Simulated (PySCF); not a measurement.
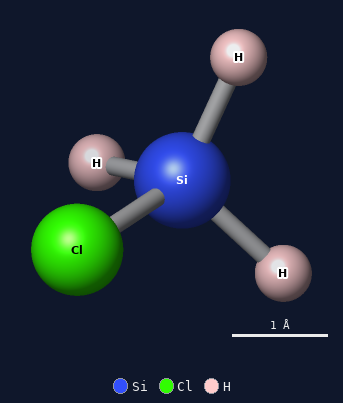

Fig. 1: The structure as given in the input (ball-and-stick view, seen at a tilt).

# Single-point calculation, with input and output: SiH3Cl

- system: SiH3Cl
- method: PBE/def2-TZVPP, RKS, dispersion D4 (PySCF 2.14.0)

The geometry was optimised with PBE0-D4/def2-TZVP.

Input (calc.py)
```python
# [SiH3]Cl
from pyscf import gto, dft

mol = gto.M(
    atom='''
Si    -0.243486     0.032305    -0.086224
Cl     3.454289    -0.944886     0.568951
H     -1.810720    -0.966831     2.005608
H     -1.040859    -1.088019    -2.523200
H     -0.419859     2.823017    -0.190496
''',
    spin=0,
    max_memory=1860,
    unit='bohr',
    basis='def2-tzvpp',
    verbose=3,
)

mf = dft.RKS(mol, xc='pbe')
mf.conv_tol = 1e-10
mf.disp = 'd4'
mf.grids.level = 5
mf.kernel()
if not mf.converged:
    mf = mf.newton().run(mf.mo_coeff, mf.mo_occ)

e_tot = mf.e_tot
print('E = %.10f Eh' % e_tot)
```

Machine: 1 thread of Arm Neoverse V2, 24 GiB of memory available, shared host.

Launched with:
```bash
OMP_NUM_THREADS=1 python calc.py
```

Log
```
converged SCF energy = -751.211288024485
E = -751.2112880245 Eh
```

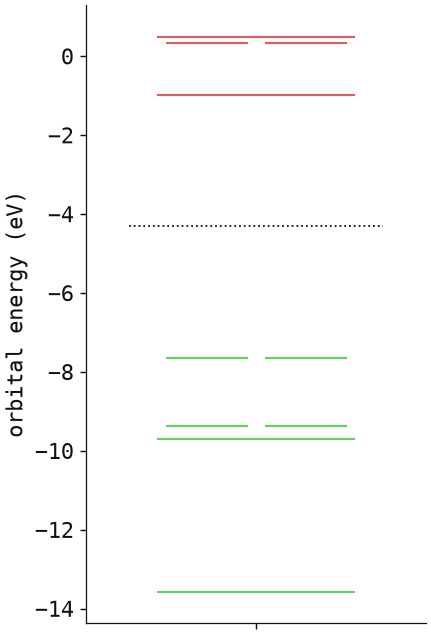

Fig. 2: Orbital energies near the frontier; the dotted line parts filled from empty levels, and levels within 0.02 eV of each other stand side by side. Highest filled −7.65 eV, lowest empty −0.98 eV, 6.67 eV apart.

Results in brief

```csv
quantity,value
outcome,converged
total energy,−751.211288 hartree
dispersion energy,−0.002755 hartree
basis functions,126
HOMO,−7.65 eV
LUMO,−0.98 eV
dipole moment,1.16 D
wall time,14 s
peak memory,0.71 GiB
```
